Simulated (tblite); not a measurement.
## C6H14SSi: frequency calculation

The run: frequency calculation of C6H14SSi. Method and program: GFN2-xTB harmonic vibrations, gas phase (tblite 0.8.0).

It belongs to a series of runs on one base structure; here: H on Si replaced by C2H5.

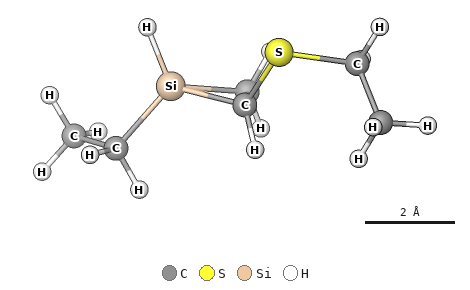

*The structure (ball-and-stick view, seen at a tilt).*

Bond lengths as drawn: C–C 1.52 to 1.54 Å, C–H 1.08 to 1.09 Å, C–S 1.79 to 1.83 Å, C–Si 1.88 to 1.89 Å and H–Si 1.45 Å.

**Input file**
```
{"job": {"kind": "ir", "xc": "GFN2-xTB", "basis": "xTB"}, "charge": 0, "multiplicity": 1}
C      3.725902    -0.288340    -0.269764
C      3.065803     0.757163     0.607431
S      1.655454     0.088349     1.567285
C      0.456715    -0.189933     0.264754
C     -0.137973     1.056025    -0.411450
Si    -1.376768     0.093537     0.633558
C     -2.639045    -1.040070    -0.207034
C     -3.990763    -0.360176    -0.392221
H      4.601875     0.135515    -0.757406
H      4.035422    -1.142329     0.328642
H      3.039385    -0.635247    -1.039177
H      3.756919     1.129052     1.363022
H      2.691937     1.596030     0.019935
H      0.777155    -0.988995    -0.392688
H     -0.150091     1.035238    -1.493917
H      0.236714     1.999681    -0.038624
H     -1.722453     0.644773     1.933018
H     -2.261916    -1.362871    -1.178606
H     -2.777920    -1.942593     0.389898
H     -3.896943     0.516109    -1.028792
H     -4.393451    -0.040289     0.565900
H     -4.706368    -1.041244    -0.849976
```

The first line tells a small driver script what to run in tblite; the rest is the geometry in Å.

Hardware: 1 CPU thread, shared host.

Command:
```bash
OMP_NUM_THREADS=1 python <driver script> task.json out
```

**What the program printed**
```
mode    cm-1     km/mol
  1      34.4      0.11
  2      43.7      0.28
  3      56.1      0.17
  4      95.5      2.22
  5     106.7      3.28
  6     162.2      5.48
  7     180.4      0.56
  8     220.1      0.19
  9     245.7      1.03
 10     276.6      0.65
 11     323.6      1.80
 12     351.9      5.17
 13     480.1     66.56
 14     606.7    102.29
 15     639.7      4.17
 16     657.2     10.23
 17     665.6     12.92
 18     705.4     31.24
 19     737.2     45.01
 20     770.5     29.92
 21     785.1     50.55
 22     789.1     56.15
 23     916.8     21.73
 24     983.9      7.23
 25    1013.7      5.51
 26    1021.6      6.76
 27    1024.7      8.84
 28    1035.0     32.69
 29    1050.6      3.52
 30    1076.3      4.53
 31    1078.1      3.36
 32    1088.5     60.98
 33    1195.9     12.98
 34    1228.5      1.24
 35    1238.0      2.95
 36    1251.6     25.02
 37    1289.9      2.92
 38    1403.2      4.98
 39    1420.7      0.88
 40    1424.7      1.95
 41    1445.5      0.80
 42    1473.0      1.20
 43    1490.6      4.16
 44    1498.0      1.76
 45    1510.1      2.28
 46    1513.9      3.08
 47    2343.9    232.93
 48    2972.4     27.90
 49    2975.8     14.46
 50    2984.1     19.90
 51    3000.0      5.96
 52    3002.6     24.84
 53    3017.2     53.51
 54    3019.7     46.49
 55    3033.7     36.45
 56    3033.8     31.52
 57    3039.6     17.89
 58    3040.4     31.92
 59    3040.8     20.94
 60    3062.7     26.59
```

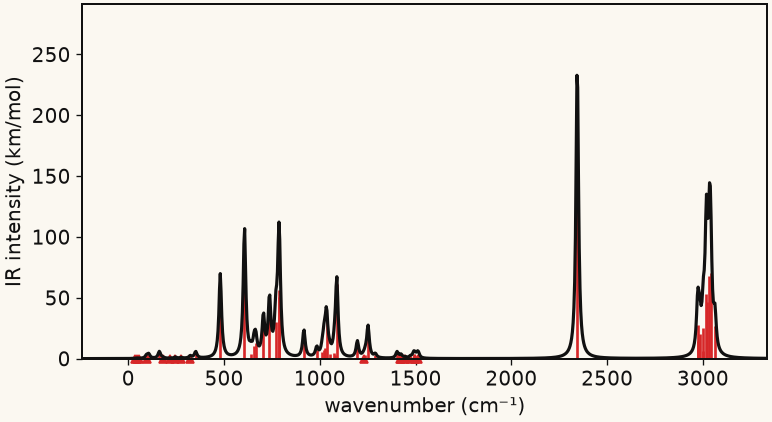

*Harmonic infrared spectrum, unscaled: sticks (degenerate modes added up, dark ones marked on the axis) with a Lorentzian envelope of 16 cm⁻¹ full width, scaled to the tallest stick.*

60 modes from 34 to 3063 cm⁻¹, none imaginary. The strongest line is at 2344 cm⁻¹ (233 km/mol).

**Results in brief**

- outcome: converged
- total energy: −677.3403 eV
- zero-point energy: 114.6130 kcal/mol
- wall time: 1.9 s
- peak memory: 0.18 GiB

Hardware used: one thread of Arm Neoverse N1. The machine was shared with other jobs.
